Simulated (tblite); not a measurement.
# IPEA1-xTB (GBSA toluene) run of C3H5BF− (SMILES FC1[BH2-]C=C1)

What is the adiabatic singlet–triplet gap of C3H5BF− at IPEA1-xTB (GBSA toluene)? The job is set up through a Python script.

Program for the calculation: tblite 0.8.0.

4 further runs of the same task are left out: 1 that didn't finish, 3 set aside as unsound or not needed.

**1. Starting point**

C3H5BF−: 10 atoms, total charge -1, spin state singlet. SMILES: `FC1[BH2-]C=C1`. The coordinates come from a GFN2-xTB relaxation. The run starts from this shape.

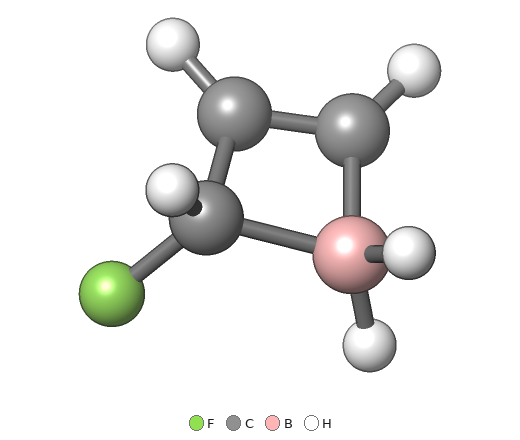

The structure, seen from a chosen angle (fluorine green, carbon grey, boron pink, hydrogen white).

**2. A structure relaxation at IPEA1-xTB (GBSA toluene)**

File run.py:

```python
"""IPEA1-xTB geometry optimisation"""
import json
import numpy as np
from tblite.interface import Calculator
from scipy.optimize import minimize

symbols = ["F", "C", "B", "C", "C", "H", "H", "H", "H", "H"]
numbers = np.array([9, 6, 5, 6, 6, 1, 1, 1, 1, 1])
positions = np.array([
    [-0.858060, -0.273670, -1.983740],
    [-0.768390, 0.020850, -0.585770],
    [0.038840, -0.988240, 0.478250],
    [0.944860, 0.342600, 0.670040],
    [0.277510, 1.027870, -0.250370],
    [-1.791760, 0.354780, -0.339020],
    [0.599280, -1.919400, -0.043920],
    [-0.620580, -1.329040, 1.441240],
    [1.782340, 0.723050, 1.264890],
    [0.395950, 2.041210, -0.651600],
]) / 0.529177210903  # angstrom to bohr

calculator = Calculator("IPEA1-xTB", numbers, positions, charge=-1, uhf=0)
calculator.set("verbosity", 0)
calculator.add("spin-polarization", 1.0)
calculator.add("gbsa-solvation", "toluene")
last, frames, energies, grads = [None], [], [], []

def fun(x):
    calculator.update(x.reshape(-1, 3))
    last[0] = calculator.singlepoint(last[0])
    return float(last[0].get('energy')), last[0].get('gradient').ravel()

def show(x):
    e, g = fun(x)
    frames.append(x.reshape(-1, 3).tolist())
    energies.append(e)
    grads.append(g.reshape(-1, 3).tolist())
    print(f"{len(energies) - 1:4d} {e:16.9f} {np.abs(g).max():12.3e} {np.linalg.norm(g):12.3e}")

print("step      energy/Eh       max grad     grad norm")
show(positions.ravel())
opt = minimize(fun, positions.ravel(), jac=True, method="BFGS", callback=show, options={"gtol": 0.0001, "maxiter": 500})
print("converged:", opt.success, "-", opt.message)
fun(opt.x)
res = last[0]
final = opt.x.reshape(-1, 3)
print("final geometry (angstrom)")
for s, p in zip(symbols, final * 0.529177210903):
    print(f"{s:<2} {p[0]:12.6f} {p[1]:12.6f} {p[2]:12.6f}")
print(f"total energy: {res.get('energy') * 27.211386:.8f} eV")
eps = np.atleast_2d(res.get("orbital-energies")) * 27.211386
occ = np.atleast_2d(res.get("orbital-occupations"))
filled = occ.sum(axis=0) if eps.shape[0] == 1 else occ[0]
homo = np.nonzero(filled > 0.5)[0].max()
print(f"HOMO {eps[0, homo]:.4f} eV")
if homo + 1 < eps.shape[1]:
    print(f"LUMO {eps[0, homo + 1]:.4f} eV, gap {eps[0, homo + 1] - eps[0, homo]:.4f} eV")
mu = res.get("dipole") * 2.541746
print(f"Dipole moment: {np.linalg.norm(mu):.4f} D, components " + " ".join(f"{c:.4f}" for c in mu))
q = res.get("charges")
print("Charges:", " ".join(f"{s}{i + 1}={c:+.4f}" for i, (s, c) in enumerate(zip(symbols, q))))
out = {k: np.asarray(res.get(k)).tolist() for k in ("energy", "gradient", "charges", "dipole", "orbital-energies", "orbital-occupations")}
out.update(symbols=symbols, positions=(positions * 0.529177210903).tolist(), final=final.tolist(), frames=frames, step_energies=energies, grads=grads, success=bool(opt.success))
json.dump(out, open("results.json", "w"))
```

Command:

```console
$ python run.py
```

Output:

```text
step      energy/Eh       max grad     grad norm
   0    -17.346145146    3.487e-02    5.239e-02
   1    -17.347002863    1.511e-02    3.076e-02
   2    -17.347341734    4.534e-03    9.685e-03
   3    -17.347451966    3.872e-03    8.682e-03
   4    -17.347623199    4.362e-03    8.482e-03
   5    -17.347749374    2.369e-03    6.719e-03
   6    -17.347783527    1.495e-03    4.580e-03
   7    -17.347816977    1.486e-03    3.568e-03
   8    -17.347834632    1.493e-03    3.728e-03
   9    -17.347854808    1.372e-03    3.332e-03
  10    -17.347869288    1.178e-03    2.789e-03
  11    -17.347883217    1.314e-03    2.839e-03
  12    -17.347897110    1.220e-03    3.072e-03
  13    -17.347909772    1.037e-03    2.629e-03
  14    -17.347917212    6.989e-04    1.660e-03
  15    -17.347920671    5.209e-04    1.187e-03
  16    -17.347922875    4.889e-04    1.196e-03
  17    -17.347925347    5.252e-04    1.261e-03
  18    -17.347927908    6.336e-04    1.189e-03
  19    -17.347930169    5.259e-04    1.079e-03
  20    -17.347932153    5.049e-04    1.075e-03
  21    -17.347934161    6.534e-04    1.090e-03
  22    -17.347936042    4.862e-04    9.879e-04
  23    -17.347937485    3.591e-04    8.397e-04
  24    -17.347938666    3.301e-04    8.292e-04
  25    -17.347940003    5.250e-04    9.531e-04
  26    -17.347941739    6.050e-04    1.061e-03
  27    -17.347943622    3.992e-04    9.961e-04
  28    -17.347945106    4.387e-04    8.300e-04
  29    -17.347946221    3.660e-04    7.537e-04
  30    -17.347947198    3.629e-04    7.236e-04
  31    -17.347948009    2.704e-04    6.016e-04
  32    -17.347948486    1.921e-04    4.154e-04
  33    -17.347948728    1.419e-04    3.310e-04
  34    -17.347948909    1.426e-04    3.342e-04
  35    -17.347949129    1.983e-04    3.480e-04
  36    -17.347949329    1.804e-04    3.075e-04
  37    -17.347949464    1.011e-04    2.314e-04
  38    -17.347949541    9.177e-05    1.891e-04
converged: True - Optimization terminated successfully.
final geometry (angstrom)
F     -0.805898    -0.312089    -1.960170
C     -0.781620     0.033762    -0.566485
B      0.031542    -0.990099     0.483032
C      0.958966     0.351502     0.661273
C      0.274636     1.065527    -0.245228
H     -1.808358     0.360909    -0.371358
H      0.564273    -1.928735    -0.054698
H     -0.610511    -1.341515     1.443672
H      1.807321     0.692713     1.249595
H      0.369639     2.068034    -0.639634
total energy: -472.06175120 eV
HOMO -10.8953 eV
LUMO -5.1103 eV, gap 5.7850 eV
Dipole moment: 4.7517 D, components 0.2250 4.5397 1.3853
Charges: F1=-0.3078 C2=+0.0443 B3=-0.2756 C4=-0.0831 C5=-0.0572 H6=-0.0094 H7=-0.1511 H8=-0.1410 H9=-0.0169 H10=-0.0022
```

It took 0.64 s on 1 thread of Arm Neoverse V2, shared host.

Step by step:

```tsv
step	energy from the first frame kept (eV)	largest force (eV/Å)
0	0.0000	2.0123
2	-0.0326	0.2647
4	-0.0402	0.2722
6	-0.0446	0.1084
8	-0.0460	0.0975
10	-0.0469	0.0637
12	-0.0477	0.0697
14	-0.0482	0.0426
16	-0.0484	0.0255
18	-0.0485	0.0351
20	-0.0486	0.0277
22	-0.0487	0.0272
24	-0.0488	0.0208
26	-0.0489	0.0351
28	-0.0490	0.0264
30	-0.0490	0.0222
32	-0.0491	0.0105
34	-0.0491	0.0091
36	-0.0491	0.0096
38	-0.0491	0.0053
```

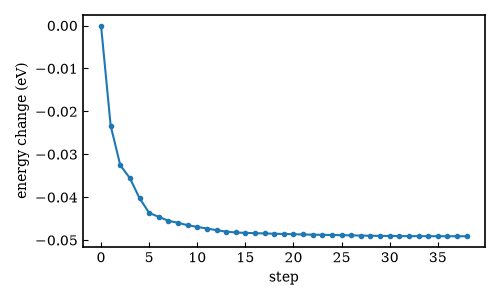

Energy along the run.

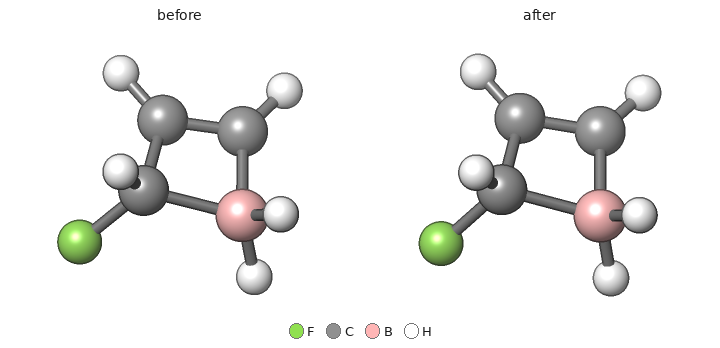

Before and after, at one scale.

After the run. Bond lengths: F1–C2 1.436 Å, C2–B3 1.677 Å, B3–C4 1.641 Å, C2–C5 1.511 Å, C4–C5 1.342 Å, C2–H6 1.095 Å, B3–H7 1.206 Å, B3–H8 1.208 Å, C4–H9 1.087 Å, C5–H10 1.081 Å. Some angles: F1–C2–B3 117.9°, F1–C2–C5 112.5°, B3–C2–C5 86.8°, C2–B3–C4 81.0°, B3–C4–C5 94.2°, C2–C5–C4 97.9°, F1–C2–H6 103.2°, B3–C2–H6 121.7°, C5–C2–H6 114.4°, C2–B3–H7 114.2°.

**3. The triplet, same level**

File xtb_job.py:

```python
# IPEA1-xTB geometry optimisation
import json
import numpy as np
from tblite.interface import Calculator
from scipy.optimize import minimize

symbols = ["F", "C", "B", "C", "C", "H", "H", "H", "H", "H"]
numbers = np.array([9, 6, 5, 6, 6, 1, 1, 1, 1, 1])
positions = np.array([
    [-0.858060, -0.273670, -1.983740],
    [-0.768390, 0.020850, -0.585770],
    [0.038840, -0.988240, 0.478250],
    [0.944860, 0.342600, 0.670040],
    [0.277510, 1.027870, -0.250370],
    [-1.791760, 0.354780, -0.339020],
    [0.599280, -1.919400, -0.043920],
    [-0.620580, -1.329040, 1.441240],
    [1.782340, 0.723050, 1.264890],
    [0.395950, 2.041210, -0.651600],
]) / 0.529177210903  # angstrom to bohr

calc = Calculator("IPEA1-xTB", numbers, positions, charge=-1, uhf=2)
calc.set("verbosity", 0)
calc.add("spin-polarization", 1.0)
calc.add("gbsa-solvation", "toluene")
last, frames, energies, grads = [None], [], [], []

def fun(x):
    calc.update(x.reshape(-1, 3))
    last[0] = calc.singlepoint(last[0])
    return float(last[0].get('energy')), last[0].get('gradient').ravel()

def show(x):
    e, g = fun(x)
    frames.append(x.reshape(-1, 3).tolist())
    energies.append(e)
    grads.append(g.reshape(-1, 3).tolist())
    print(f"{len(energies) - 1:4d} {e:16.9f} {np.abs(g).max():12.3e} {np.linalg.norm(g):12.3e}")

print("step      energy/Eh       max grad     grad norm")
show(positions.ravel())
opt = minimize(fun, positions.ravel(), jac=True, method="BFGS", callback=show, options={"gtol": 0.0001, "maxiter": 500})
print("converged:", opt.success, "-", opt.message)
fun(opt.x)
sp = last[0]
final = opt.x.reshape(-1, 3)
print("final geometry (angstrom)")
for s, p in zip(symbols, final * 0.529177210903):
    print(f"{s:<2} {p[0]:12.6f} {p[1]:12.6f} {p[2]:12.6f}")
print(f"E(total): {sp.get('energy') * 627.5095:.8f} kcal/mol")
eps = np.atleast_2d(sp.get("orbital-energies")) * 27.211386
occ = np.atleast_2d(sp.get("orbital-occupations"))
filled = occ.sum(axis=0) if eps.shape[0] == 1 else occ[0]
homo = np.nonzero(filled > 0.5)[0].max()
print("  MO   occupation   energy/eV")
for i in range(max(0, homo - 4), min(eps.shape[1], homo + 5)):
    print(f"{i + 1:4d} {filled[i]:10.4f} {eps[0, i]:12.4f}")
mu = sp.get("dipole") * 2.541746
print(f"|mu|: {np.linalg.norm(mu):.4f} D, components " + " ".join(f"{c:.4f}" for c in mu))
q = sp.get("charges")
print("Charges:", " ".join(f"{s}{i + 1}={c:+.4f}" for i, (s, c) in enumerate(zip(symbols, q))))
out = {k: np.asarray(sp.get(k)).tolist() for k in ("energy", "gradient", "charges", "dipole", "orbital-energies", "orbital-occupations")}
out.update(symbols=symbols, positions=(positions * 0.529177210903).tolist(), final=final.tolist(), frames=frames, step_energies=energies, grads=grads, success=bool(opt.success))
json.dump(out, open("results.json", "w"))
```

Command:

```console
$ python xtb_job.py
```

Output:

```text
step      energy/Eh       max grad     grad norm
   0    -17.137233854    1.788e-01    3.395e-01
   1    -17.173298393    6.991e-02    1.481e-01
   2    -17.181125290    1.623e-02    3.736e-02
   3    -17.182255841    9.511e-03    2.286e-02
   4    -17.183186179    9.708e-03    2.177e-02
   5    -17.183965594    9.730e-03    2.151e-02
   6    -17.184557103    8.435e-03    1.808e-02
   7    -17.185020374    5.214e-03    1.529e-02
   8    -17.185468935    7.327e-03    1.614e-02
   9    -17.185967459    8.929e-03    1.917e-02
  10    -17.186685644    8.066e-03    2.342e-02
  11    -17.187704096    1.232e-02    3.072e-02
  12    -17.189075192    1.472e-02    3.945e-02
  13    -17.191086709    1.775e-02    4.291e-02
  14    -17.193531394    2.143e-02    3.953e-02
  15    -17.195273277    1.447e-02    3.172e-02
[... 59 lines of this table left out ...]
  75    -17.209581075    3.124e-04    6.892e-04
  76    -17.209581864    1.875e-04    4.892e-04
  77    -17.209582288    1.678e-04    4.246e-04
  78    -17.209582547    1.839e-04    4.060e-04
  79    -17.209582793    2.216e-04    3.896e-04
  80    -17.209583047    1.823e-04    3.585e-04
  81    -17.209583261    1.077e-04    2.910e-04
  82    -17.209583391    8.372e-05    2.110e-04
converged: True - Optimization terminated successfully.
final geometry (angstrom)
F     -1.148944    -0.095590    -1.841500
C     -0.832133     0.120426    -0.472734
B      0.149342    -0.946003     0.358988
C      1.009139     0.390672     0.765694
C      0.289399     1.128233    -0.299916
H     -1.780040     0.424535    -0.024596
H      0.706429    -1.754553    -0.331796
H     -0.390183    -1.454623     1.313005
H      1.159752     0.833270     1.744455
H      0.837229     1.353643    -1.211599
E(total): -10799.17707090 kcal/mol
  MO   occupation   energy/eV
  11     1.0000     -13.0518
  12     1.0000     -12.7082
  13     1.0000     -12.1349
  14     1.0000      -9.4333
  15     1.0000      -7.5715
  16     0.0000      -4.8061
  17     0.0000      -3.0019
  18     0.0000      -2.5781
  19     0.0000       1.1061
|mu|: 3.0112 D, components -0.2599 2.6121 1.4753
Charges: F1=-0.2886 C2=+0.0589 B3=-0.2461 C4=-0.0969 C5=-0.0685 H6=-0.0168 H7=-0.1442 H8=-0.1179 H9=-0.0393 H10=-0.0405
```

Run time: 1 s. Hardware: 1 thread of Arm Neoverse V2, shared host.

Steps, from the record of the run:

```tsv
step	energy from the first frame kept (eV)	largest force (eV/Å)
0	0.0000	12.4463
4	-1.2504	0.6112
8	-1.3125	0.3887
12	-1.4107	0.7917
16	-1.5996	0.7579
20	-1.7031	0.3592
24	-1.7168	0.1773
28	-1.7295	0.3501
32	-1.7446	0.1902
36	-1.7569	0.2075
40	-1.7704	0.2714
44	-1.8019	0.2845
48	-1.8125	0.1042
52	-1.8153	0.1579
56	-1.8231	0.9534
60	-1.8586	0.9650
64	-1.9219	0.6062
68	-1.9615	0.2168
72	-1.9678	0.1278
76	-1.9687	0.0118
80	-1.9687	0.0095
82	-1.9687	0.0061
```

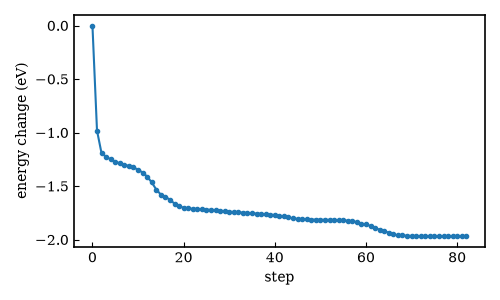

Energy along the run.

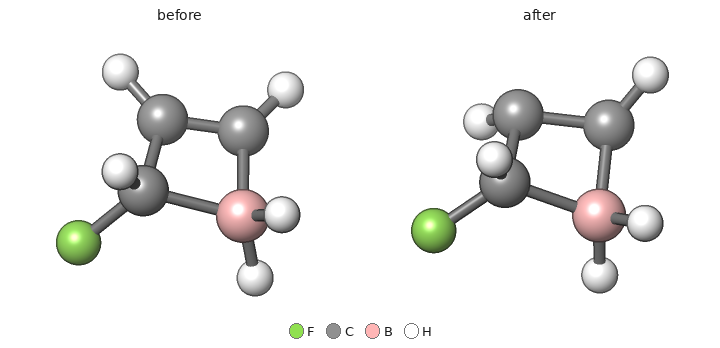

Before and after, at one scale.

After the run. Bond lengths: F1–C2 1.421 Å, C2–B3 1.671 Å, B3–C4 1.641 Å, C2–C5 1.518 Å, C4–C5 1.482 Å, C2–H6 1.092 Å, B3–H7 1.201 Å, B3–H8 1.208 Å, C4–H9 1.085 Å, C5–H10 1.087 Å. Some angles: F1–C2–B3 120.9°, F1–C2–C5 112.0°, B3–C2–C5 86.2°, C2–B3–C4 84.9°, B3–C4–C5 88.4°, C2–C5–C4 96.3°, F1–C2–H6 104.1°, B3–C2–H6 118.9°, C5–C2–H6 114.2°, C2–B3–H7 114.6°.

**4. What came out**

Level: IPEA1-xTB (GBSA toluene).

| quantity | value |
| --- | --- |
| singlet: total energy at the end | -17.34795 Eh |
| singlet: HOMO energy | -10.90 eV |
| singlet: LUMO energy | -5.11 eV |
| singlet: HOMO–LUMO gap | 5.79 eV |
| triplet: total energy at the end | -17.20958 Eh |
| triplet: HOMO energy (as the program lists it) | -7.57 eV |
| triplet: LUMO energy (as the program lists it) | -4.81 eV |
| adiabatic energy of the triplet above the singlet (no zero-point term) | 3.765 eV |

What this shows: The adiabatic energy of the triplet above the singlet (no zero-point term) is 3.77 eV (363 kJ/mol). The optimisation (singlet) took 38 steps and changed the energy by -0.049 eV. Mulliken charges (singlet) run from -0.31 on F1 to +0.04 on C2. The optimisation (triplet) took 82 steps and changed the energy by -1.969 eV.
